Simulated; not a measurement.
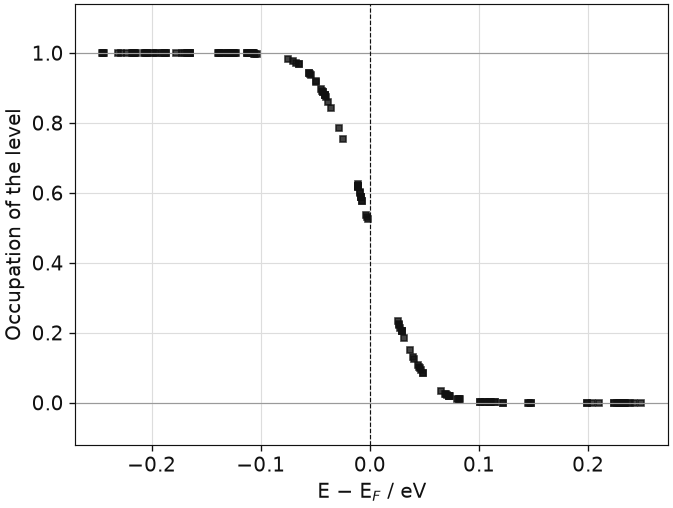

Occupations of the one-electron levels of the k mesh against their energy, from a run on NdSe₂, space group R-3m (No. 166), 3 atoms in the cell, with the program.

> Name the smearing function and its width.

Gaussian smearing with a width of 0.05 eV. The occupations stay between 0 and 1 and die off fast, as an error function; the slope at the Fermi level is 1/(√π × width).

The run behind this (3 atoms in its input) took 58 s (wall time) on 2 threads of AMD EPYC 9R45 (Zen 5), with a peak memory of 1.4 GiB. The host was shared with other jobs. The program was a development build.
